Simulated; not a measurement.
Single-point calculation of V$_{3}$I

The run: single-point calculation of V$_{3}$I (4 atoms in the cell). Method and program: DFT PBE, scalar-relativistic, plane waves, PAW, spin-polarised.

The structure was made by swapping elements on the sites of another compound; it need not be a known phase. It belongs to a series of runs on one base structure; here: Li3N type (P6/mmm, No. 191). Figures and captions count atoms from 1; the log counts them from 0 in places.

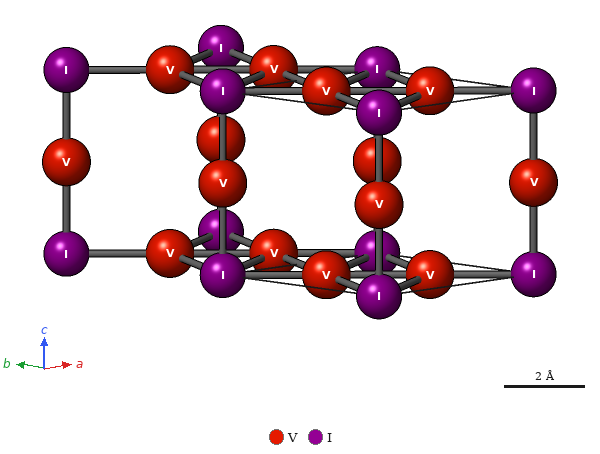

*The structure (ball-and-stick view of the cell of the calculation, repeated 1 × 2 × 1, seen at an oblique angle).*

Near neighbours in the crystal (not all of them lie inside the picture): V has 2 I at 2.39 Å; V has 3 I at 2.62 Å and 3 V at 2.62 Å; I has 8 V at 2.39 to 2.62 Å.

Input
```yaml
crystal:
  lattice:
    - [4.5304246247, 0.0, 0.0]
    - [-2.2652123124, 3.923462815, 0.0]
    - [0.0, 0.0, 4.7813930644]
  atoms:
    - { symbol: V, position: [0.0, 0.0, 0.5], spin: 2.0 }
    - { symbol: V, position: [0.3333333333, 0.6666666667, 0.0], spin: 2.0 }
    - { symbol: V, position: [0.6666666667, 0.3333333333, 0.0], spin: 2.0 }
    - { symbol: I, position: [0.0, 0.0, 0.0] }
basis:
  ecutwfc: 420
kpoints:
  mp_grid: { grid: [6, 6, 4] }
hamiltonian:
  xc: pbe
scf:
  occupations: { method: gaussian, width: 0.1 }
  lower_state_search: "off"
output:
  forces: true
  stress: true
  eigenvalues: true
  populations: true
magnetization:
  spin_polarized: true
```

Machine: 1 thread of Arm Neoverse V2, 112 GiB of memory available, shared host.

Command:
```bash
dft run input.yaml --threads 1 --pin off --max-ram 2560MiB --backend cpu --events-out ev --progress --plain --runs-dir out
```

Log
```
Engine: dft, aarch64-unknown-linux-gnu
Pseudopotentials: kind: paw
Pseudopotential: V, paw, valence charge 13, recommended cutoff 420 eV (normal), V.paw
Pseudopotential: I, paw, valence charge 17, recommended cutoff 420 eV (normal), I.paw
Functional definition: PBE
  parameter kappa = 0.804
  parameter beta = 0.06672455060314922
  exchange = pbe_x(kappa = kappa, mu = beta*pi^2/3)
  correlation = pbe_c(beta = beta)
Crystal: 4 atoms, lattice volume = 84.989 Å³
Basis set: ecut = 420 eV, 1629 PW (Γ), exchange–correlation on 64×64×64 points (8 copies of the dense FFT grid, shifted against one another)
Bands: 38, of which v1, the nominal top of the filled ones, is band 28 counted from 1 (27 counted from 0)
Symmetry: 24 space group operations
Space group: P6/mmm (ITA 191), of the structure as read, at distance tolerance 4.4e-5 Å
Magnetic group: BNS 191.233 (UNI 1463), of the structure as read, at distance tolerance 4.4e-5 Å
k-points: 21 of 144
Non-local potential: V, projectors of the file, l = 0: 3, l = 1: 2, l = 2: 3, l = 3: 1
Non-local potential: I, projectors of the file, l = 0: 2, l = 1: 2, l = 2: 2, l = 3: 2
PAW form: soft (Blöchl's): semilocal exchange-correlation on the pseudo side does not see the compensation charge
PAW one-centre angular grid: V, 590 points (default); XC on 64 Gauss nodes
PAW one-centre angular grid: I, 590 points (default); XC on 64 Gauss nodes
Initial density: superposition of atomic densities (chi_scale 0.1, normalization cell, long waves kept (reshape's long-wave potential 0.00 eV rms))
Starting moments: Σ|m| = 6 μB on 3 of 4 sites
Initial wavefunctions: pseudopotential atomic-orbital guess
Functional: x = pbe(κ = 0.804, μ = 0.2195149727645171), c = pbe(β = 0.06672455060314922)
SCF iter   1: F=—  HF=-16248.013496 eV  |F-HF|=—  |Δ(HF+E_count)|=         —  Δρ=1.06e-1 (↑5.54e-2 ↓1.06e-1)  dr2=3.48e1  dr2_m=9.56e-1  M=4.466 μB ∫|m|=4.572 μB  β_m=0.30  ethr=3.10e-3  ⟨swp⟩=5.9  Hψ=6036  notcnv=0
preconditioner: auto → Kerker (q_TF=auto, 2.545 Å⁻¹)  [metal: Δε(μ)=0.004 eV  Ē_g=4.887 eV  σ=0.100 eV  W_gap=0.02  n_scr=20 (ndim 8)  ℏωp=18.9 eV  f_vac=0.000  D(μ)=8.54/eV (n_scr^D=120)]
spin=Collinear: Kerker preconditioning applied to the charge; magnetization (m = ρ↑ − ρ↓) channel mixes plain (no charge-response kernel on spin).
SCF iter   2: F=—  HF=-16246.168889 eV  |F-HF|=—  |Δ(HF+E_count)|=    1.84e0  Δρ=1.31e-1 (↑1.31e-1 ↓6.66e-2)  dr2=4.38e1  dr2_m=1.95e0  M=4.511 μB ∫|m|=4.602 μB  β_m=0.30  ethr=3.10e-3  ⟨swp⟩=3.2  Hψ=3432  notcnv=0  defer=95
SCF iter   3: F=—  HF=-16245.051932 eV  |F-HF|=—  |Δ(HF+E_count)|=    1.12e0  Δρ=8.68e-2 (↑8.68e-2 ↓6.92e-2)  dr2=2.75e1  dr2_m=1.77e0  M=2.950 μB ∫|m|=3.023 μB  β_m=0.30  ethr=3.10e-3  ⟨swp⟩=3.2  Hψ=3338  notcnv=0  defer=100
SCF iter   4: F=—  HF=-16243.781389 eV  |F-HF|=—  |Δ(HF+E_count)|=    1.27e0  Δρ=4.01e-2 (↑4.01e-2 ↓3.29e-2)  dr2=1.87e0  dr2_m=7.87e-1  M=3.118 μB ∫|m|=3.175 μB  β_m=0.30  ethr=3.10e-3  ⟨swp⟩=3.0  Hψ=2794  notcnv=0  defer=88
SCF iter   5: F=—  HF=-16243.917260 eV  |F-HF|=—  |Δ(HF+E_count)|=   1.36e-1  Δρ=6.65e-2 (↑6.65e-2 ↓2.27e-2)  dr2=9.06e0  dr2_m=7.13e-1  M=3.757 μB ∫|m|=3.818 μB  β_m=0.30  ethr=3.10e-3  ⟨swp⟩=2.9  Hψ=3081  notcnv=0  defer=99
SCF iter   6: F=—  HF=-16243.581688 eV  |F-HF|=—  |Δ(HF+E_count)|=   3.36e-1  Δρ=2.20e-2 (↑2.20e-2 ↓2.11e-2)  dr2=1.54e-2  dr2_m=3.57e-1  M=3.083 μB ∫|m|=3.142 μB  β_m=0.30  ethr=3.10e-3  ⟨swp⟩=2.3  Hψ=2172  notcnv=0  defer=100
SCF iter   7: F=—  HF=-16243.631668 eV  |F-HF|=—  |Δ(HF+E_count)|=   5.00e-2  Δρ=1.99e-2 (↑1.99e-2 ↓1.89e-2)  dr2=1.72e-2  dr2_m=2.90e-1  M=2.875 μB ∫|m|=2.944 μB  β_m=0.30  ethr=2.75e-5  ⟨swp⟩=2.1  Hψ=3128  notcnv=0  defer=97
SCF iter   8: F=—  HF=-16243.674961 eV  |F-HF|=—  |Δ(HF+E_count)|=   4.33e-2  Δρ=1.75e-2 (↑1.68e-2 ↓1.75e-2)  dr2=3.53e-3  dr2_m=2.28e-1  M=2.722 μB ∫|m|=2.803 μB  β_m=0.30  ethr=2.75e-5  ⟨swp⟩=2.0  Hψ=1976  notcnv=0  defer=97
SCF iter   9: F=—  HF=-16243.712163 eV  |F-HF|=—  |Δ(HF+E_count)|=   3.72e-2  Δρ=1.57e-2 (↑1.52e-2 ↓1.57e-2)  dr2=9.13e-4  dr2_m=1.85e-1  M=2.583 μB ∫|m|=2.679 μB  β_m=0.30  ethr=6.31e-6  ⟨swp⟩=2.0  Hψ=2691  notcnv=0  defer=97
SCF iter  10: F=—  HF=-16243.742599 eV  |F-HF|=—  |Δ(HF+E_count)|=   3.04e-2  Δρ=1.39e-2 (↑1.39e-2 ↓1.38e-2)  dr2=5.96e-4  dr2_m=1.50e-1  M=2.454 μB ∫|m|=2.566 μB  β_m=0.30  ethr=1.63e-6  ⟨swp⟩=2.8  Hψ=2671  notcnv=0  defer=97
SCF iter  11: F=—  HF=-16243.767713 eV  |F-HF|=—  |Δ(HF+E_count)|=   2.51e-2  Δρ=1.26e-2 (↑1.26e-2 ↓1.22e-2)  dr2=1.83e-3  dr2_m=1.20e-1  M=2.348 μB ∫|m|=2.479 μB  β_m=0.30  ethr=1.06e-6  ⟨swp⟩=2.9  Hψ=2966  notcnv=0  defer=95
SCF iter  12: F=—  HF=-16243.788514 eV  |F-HF|=—  |Δ(HF+E_count)|=   2.08e-2  Δρ=1.20e-2 (↑1.20e-2 ↓1.05e-2)  dr2=1.01e-2  dr2_m=9.67e-2  M=2.259 μB ∫|m|=2.417 μB  β_m=0.30  ethr=1.06e-6  ⟨swp⟩=2.1  Hψ=2315  notcnv=0  defer=95
SCF iter  13: F=—  HF=-16243.805804 eV  |F-HF|=—  |Δ(HF+E_count)|=   1.73e-2  Δρ=1.12e-2 (↑1.12e-2 ↓9.14e-3)  dr2=1.78e-2  dr2_m=7.75e-2  M=2.188 μB ∫|m|=2.376 μB  β_m=0.30  ethr=1.06e-6  ⟨swp⟩=2.2  Hψ=2391  notcnv=0  defer=95
SCF iter  14: F=—  HF=-16243.819351 eV  |F-HF|=—  |Δ(HF+E_count)|=   1.35e-2  Δρ=1.00e-2 (↑1.00e-2 ↓8.08e-3)  dr2=1.73e-2  dr2_m=6.14e-2  M=2.118 μB ∫|m|=2.345 μB  β_m=0.30  ethr=1.06e-6  ⟨swp⟩=2.1  Hψ=2298  notcnv=0  defer=94
SCF iter  15: F=—  HF=-16243.830549 eV  |F-HF|=—  |Δ(HF+E_count)|=   1.12e-2  Δρ=9.24e-3 (↑9.24e-3 ↓7.05e-3)  dr2=2.18e-2  dr2_m=4.89e-2  M=2.062 μB ∫|m|=2.338 μB  β_m=0.30  ethr=1.06e-6  ⟨swp⟩=2.0  Hψ=1985  notcnv=0  defer=94
SCF iter  16: F=—  HF=-16243.840706 eV  |F-HF|=—  |Δ(HF+E_count)|=   1.02e-2  Δρ=9.39e-3 (↑9.39e-3 ↓6.02e-3)  dr2=4.76e-2  dr2_m=4.07e-2  M=2.025 μB ∫|m|=2.368 μB  β_m=0.30  ethr=1.06e-6  ⟨swp⟩=2.0  Hψ=2176  notcnv=0  defer=94
SCF iter  17: F=—  HF=-16243.846848 eV  |F-HF|=—  |Δ(HF+E_count)|=   6.14e-3  Δρ=8.01e-3 (↑8.01e-3 ↓5.37e-3)  dr2=3.30e-2  dr2_m=3.14e-2  M=1.973 μB ∫|m|=2.403 μB  β_m=0.30  ethr=1.06e-6  ⟨swp⟩=2.1  Hψ=2503  notcnv=0  defer=88
Mixer restart at iter 17: flushing history
spin-set hold released at iteration 17 (site moments' squared step at or under half its running peak, from the soft ceiling on): the magnetisation degrees of freedom join the quasi-Newton model from the next iteration; the mixer history was flushed
SCF iter  18: F=—  HF=-16243.853626 eV  |F-HF|=—  |Δ(HF+E_count)|=   6.78e-3  Δρ=7.44e-3 (↑5.58e-3 ↓7.44e-3)  dr2=7.03e-2  dr2_m=2.37e-2  M=1.852 μB ∫|m|=2.349 μB  β_m=0.36  ethr=1.06e-6  ⟨swp⟩=3.0  Hψ=3007  notcnv=0  defer=88
SCF iter  19: F=—  HF=-16243.865007 eV  |F-HF|=—  |Δ(HF+E_count)|=   1.14e-2  Δρ=1.25e-2 (↑1.25e-2 ↓2.35e-3)  dr2=2.55e-1  dr2_m=3.07e-2  M=1.929 μB ∫|m|=2.557 μB  β_m=0.02  ethr=1.06e-6  ⟨swp⟩=3.1  Hψ=3430  notcnv=0  defer=82  recentre
SCF iter  20: F=—  HF=-16243.852977 eV  |F-HF|=—  |Δ(HF+E_count)|=   1.20e-2  Δρ=5.35e-3 (↑5.00e-3 ↓5.35e-3)  dr2=1.02e-3  dr2_m=2.03e-2  M=1.881 μB ∫|m|=2.424 μB  β_m=0.02  ethr=1.06e-6  ⟨swp⟩=2.9  Hψ=3168  notcnv=0  defer=82
SCF iter  21: F=—  HF=-16243.857477 eV  |F-HF|=—  |Δ(HF+E_count)|=   4.50e-3  Δρ=4.92e-3 (↑4.10e-3 ↓4.92e-3)  dr2=1.45e-3  dr2_m=1.54e-2  M=1.837 μB ∫|m|=2.469 μB  β_m=0.08  ethr=1.06e-6  ⟨swp⟩=2.0  Hψ=1949  notcnv=0  defer=82
SCF iter  22: F=—  HF=-16243.870443 eV  |F-HF|=—  |Δ(HF+E_count)|=   1.30e-2  Δρ=1.41e-3 (↑1.38e-3 ↓1.41e-3)  dr2=1.53e-4  dr2_m=1.44e-3  M=1.643 μB ∫|m|=2.756 μB  β_m=0.54  ethr=1.06e-6  ⟨swp⟩=3.1  Hψ=3106  notcnv=0  defer=82
SCF iter  23: F=—  HF=-16243.871677 eV  |F-HF|=—  |Δ(HF+E_count)|=   1.23e-3  Δρ=1.53e-3 (↑1.53e-3 ↓6.01e-4)  dr2=2.19e-3  dr2_m=7.49e-4  M=1.594 μB ∫|m|=2.872 μB  β_m=0.77  ethr=2.74e-7  ⟨swp⟩=2.7  Hψ=2757  notcnv=0  defer=81
SCF iter  24: F=—  HF=-16243.871974 eV  |F-HF|=—  |Δ(HF+E_count)|=   2.97e-4  Δρ=9.69e-4 (↑9.69e-4 ↓1.62e-4)  dr2=9.96e-4  dr2_m=2.26e-4  M=1.596 μB ∫|m|=2.910 μB  β_m=0.85  ethr=2.74e-7  ⟨swp⟩=2.0  Hψ=2328  notcnv=0  defer=81
SCF iter  25: F=—  HF=-16243.871962 eV  |F-HF|=—  |Δ(HF+E_count)|=   1.16e-5  Δρ=9.49e-5 (↑6.96e-5 ↓9.49e-5)  dr2=7.63e-6  dr2_m=2.85e-6  M=1.590 μB ∫|m|=2.925 μB  β_m=0.86  ethr=2.74e-7  ⟨swp⟩=2.1  Hψ=2670  notcnv=0  defer=81
SCF iter  26: F=—  HF=-16243.871960 eV  |F-HF|=—  |Δ(HF+E_count)|=   2.55e-6  Δρ=3.22e-5 (↑2.69e-5 ↓3.22e-5)  dr2=3.29e-6  dr2_m=3.12e-7  M=1.593 μB ∫|m|=2.925 μB  β_m=0.93  ethr=1.36e-8  ⟨swp⟩=2.0  Hψ=2348  notcnv=0  defer=82
iter 27 did not close the SCF: its close was put off for a magnetic moment that had not settled (scf_convergence_deferred on its scf_iter line)
SCF iter  27: F=-16243.871960 eV  HF=-16243.871960 eV  |F-HF|=1.57e-8  |Δ(HF+E_count)|=   3.62e-7  Δρ=6.62e-6 (↑6.62e-6 ↓5.45e-6)  dr2=5.02e-8  dr2_m=2.10e-8  M=1.593 μB ∫|m|=2.927 μB  β_m=0.96  ethr=1.79e-10  ⟨swp⟩=10.8  Hψ=8141  notcnv=0
iter 28 met the thresholds in force, and the SCF goes on: an eigenvalue changes by 0.74 meV, over its tolerance of 0.50 meV (output.eigenvalues, Limitations)
SCF iter  28: F=-16243.871960 eV  HF=-16243.871960 eV  |F-HF|=1.91e-8  |Δ(HF+E_count)|=   8.11e-9  Δρ=2.78e-6 (↑2.78e-6 ↓2.02e-6)  dr2=2.74e-8  dr2_m=5.61e-10  M=1.593 μB ∫|m|=2.927 μB  β_m=0.98  ethr=8.97e-11  ⟨swp⟩=2.0  Hψ=4942  notcnv=0
SCF iter  29: F=-16243.871960 eV  HF=-16243.871960 eV  |F-HF|=2.92e-8  |Δ(HF+E_count)|=   1.06e-9  Δρ=3.16e-6 (↑3.16e-6 ↓1.47e-6)  dr2=3.20e-8  dr2_m=9.43e-10  M=1.593 μB ∫|m|=2.927 μB  ethr=4.89e-11  ⟨swp⟩=2.3  Hψ=4337  notcnv=0
SCF 1 converged in 29 iterations: F = -16243.871960 eV  dr2 = 3.20e-8
  greatest PAW one-centre occupation: 1.000 electrons in one spin orbital (limit 2), on the V atom at site 0 (counted from 0), in its partial waves of l = 1
```

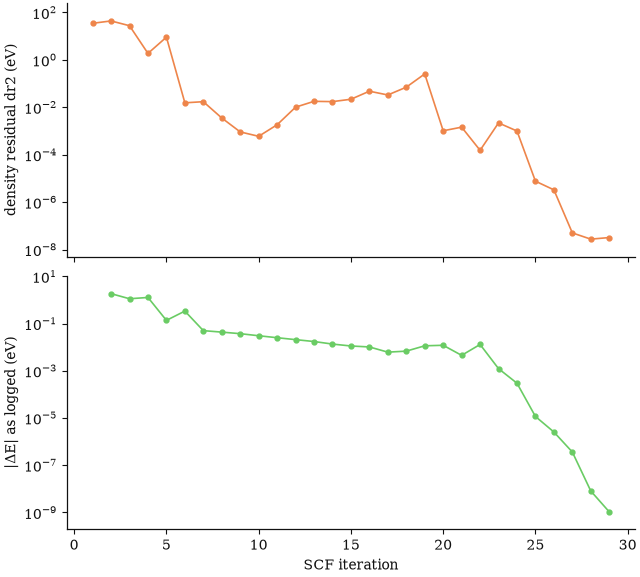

*Convergence of the self-consistent field: density residual dr2 and size of the energy change against the SCF iteration.*

The residual falls unevenly and jumps up by a factor of two or more 7 times on the way down.

```
SCF converged after 29 iterations
an eigenvalue changed by more than its tolerance at an iteration that met the thresholds in force, so the SCF went on 1 time: the last check found none over its tolerance
Magnetization: 1.5933 μB (28.7967 up, 27.2033 down)
Absolute magnetization: 2.9268 μB (∫|ρ↑−ρ↓|, with the PAW one-centre terms)
Spin contamination: 0.4430 ħ² per cell (⟨S²⟩ above its minimum at these occupations)
Per-site moments (μB) at R_I (Å): [(1.759991888643715, 0.9861623195325), (-0.2558830802371421, 1.0789522741141073), (-0.25588308023714246, 1.0789522741141073), (-0.013072247928800578, 0.9861623195325)]
Free energy (F): -16243.871960 eV
Harris-Foulkes:  -16243.871960 eV  (|F-HF|=2.92e-8)
Internal energy: -16243.845715 eV  (E = F + TS)
E sigma→0 (E₀):  -16243.858837 eV
Entropy (-TS):   -0.026245 eV (-6.561 meV/atom)
Fermi energy:    11.734089 eV
--- Per-component energies (eV) ---
  E_band       = -973.219461
  E_kinetic    = 1201.692744
  E_local      = -6178.743006  (includes V_loc(G=0)·N_el)
  E_nonlocal   = -213.356339
  E_hartree    = 2931.708543
  E_xc         = -515.656433
  E_vxc        = -620.030436  (∫ρ·V_xc dr)
  E_paw        = -8165.159326  (= ΣΔE_a)
  E_vpaw       = -1026.196657  (= ΣTr[D̂ρ^β])
  E_aug_tail   = 0.000872  (compensation charges beyond the density's cutoff)
  E_ewald      = -5304.332770
  E_smearing   = -0.026245  (= −TS)
  E_closure    = 0.000000  (closes the sum)
  Σ components = -16243.871960   (vs F -16243.871960, Δ=0.00e0)
--- Forces (eV/Å), atoms counted from 1 ---
  atom   1  V     -0.00000000     0.00000000     0.00000000
  atom   2  V      0.00000000     0.00000000     0.00000000
  atom   3  V     -0.00000000    -0.00000000     0.00000000
  atom   4  I      0.00000000    -0.00000000     0.00000000
  max |Σ_I F_I| component: 2.78e-17 eV/Å
--- Stress (GPa, compression-positive) ---
       -1.198840      -0.000000       0.000000
        0.000000      -1.198840       0.000000
        0.000000       0.000000       9.923930
  P = ⅓ Tr σ = 2.5087 GPa (25.087 kbar)
--- Band table (eV; the first three rows and the last of 42) ---
  k-point 0 ↑: bands = ["-53.0483", "-52.1274", "-52.0068", "-36.1627", "-36.1607", "-36.1607", "-36.1128", "-36.1128", "-27.0237", "-26.9468", "-26.9468", "-26.1191", "-26.1191", "-26.1051", "-26.0083", "-25.7432", "-25.7432", "-4.7725", "5.0822", "5.0822", "5.9693", "8.7693", "10.4903", "10.5106", "10.5106", "11.0121", "11.0121", "11.4265", "11.4265", "11.9014", "11.9014", "12.9659", "13.3510", "13.3510", "13.4713", "15.3609", "15.3609", "15.7259"]
  k-point 1 ↑: bands = ["-53.0477", "-52.1274", "-52.0068", "-36.1708", "-36.1607", "-36.1607", "-36.1130", "-36.1130", "-27.0117", "-26.9459", "-26.9459", "-26.1191", "-26.1191", "-26.1058", "-26.0085", "-25.7433", "-25.7433", "-4.6028", "4.8495", "4.9803", "4.9803", "9.1630", "10.7500", "10.7500", "10.9697", "10.9697", "11.1778", "11.5775", "11.5775", "12.0980", "12.0980", "13.0232", "13.0232", "13.0562", "13.0913", "15.5542", "15.5547", "15.5547"]
  k-point 2 ↑: bands = ["-53.0470", "-52.1274", "-52.0068", "-36.1788", "-36.1607", "-36.1607", "-36.1131", "-36.1131", "-26.9996", "-26.9451", "-26.9451", "-26.1191", "-26.1191", "-26.1065", "-26.0086", "-25.7434", "-25.7434", "-4.4173", "3.9946", "4.8850", "4.8850", "9.6561", "10.5926", "10.5926", "11.5231", "11.6185", "11.6185", "11.7264", "11.7264", "12.1354", "12.3067", "12.3067", "12.3960", "12.3960", "13.2261", "15.8129", "15.8129", "15.8665"]
  k-point 20 ↓: bands = ["-52.3198", "-52.3198", "-51.1384", "-36.1841", "-36.1593", "-36.1593", "-36.1212", "-36.1212", "-26.4210", "-26.3577", "-26.3577", "-26.1624", "-26.1624", "-25.9080", "-25.4373", "-24.8899", "-24.8899", "-4.0401", "4.4254", "4.6833", "4.6833", "10.3290", "10.3290", "10.4228", "10.4228", "10.5055", "10.9970", "12.0583", "12.0583", "12.9473", "12.9473", "13.2775", "13.8172", "13.8172", "13.9244", "14.1182", "14.8544", "14.8544"]
--- Löwdin populations: 4 sites ---
  site symbol       q [e]    m [muB]
     0      V     12.8107     2.3003
     1      V     12.9099    -0.3396
     2      V     12.9099    -0.3396
     3      I     16.4118    -0.0419
  spilling = 0.017100 (of n_electrons = 56.000000)
```

File populations.tsv
```
# site	symbol	l	j	q_up	q_dn
# orbitals = lowdin
# n_electrons = 56.000000
# spilling = 0.017100
0	V	0_3S	-	0.997153	0.997527
0	V	0_4S	-	0.347607	0.303043
0	V	1_3P	-	2.997646	2.997560
0	V	2_3D	-	3.213083	0.957086
1	V	0_3S	-	0.995296	0.995286
1	V	0_4S	-	0.306244	0.339118
1	V	1_3P	-	2.996263	2.996509
1	V	2_3D	-	1.987348	2.293853
2	V	0_3S	-	0.995296	0.995286
2	V	0_4S	-	0.306244	0.339118
2	V	1_3P	-	2.996263	2.996509
2	V	2_3D	-	1.987348	2.293853
3	I	0_5S	-	0.864371	0.870117
3	I	1_5P	-	2.321893	2.358516
3	I	2_4D	-	4.998710	4.998233
```

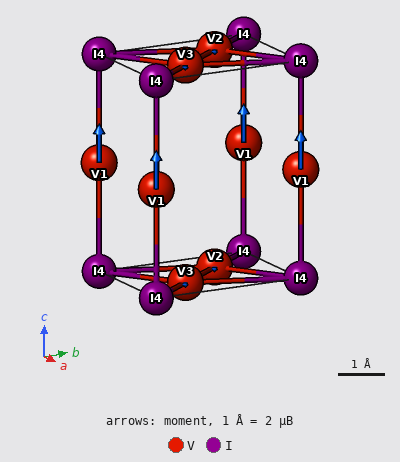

*Magnetic moments of the sites as blue arrows (ball-and-stick view of the cell of the calculation, seen slightly off an axis; atoms are numbered from 1 in the order of the input); small moments hardly show. The run is collinear, so the axis drawn is arbitrary.*

Site moments: V1 (1.76 μB); V2, V3 (−0.26 μB). They are counted near the atoms and needn't add up to the moment of the cell.

Results in brief

```csv
quantity,value
outcome,converged
space group (tolerance 0.01 Å),P6/mmm (191)
electrons treated,56
free energy,−16243.8720 eV
Fermi energy,11.734 eV
gap on the k-point mesh,none (metallic)
net moment of the cell,1.59 μB
integrated absolute moment,2.93 μB
pressure,2.51 GPa
largest force (length of the vector),under 0.001 eV/Å
wall time,24 s
peak memory,0.42 GiB
```
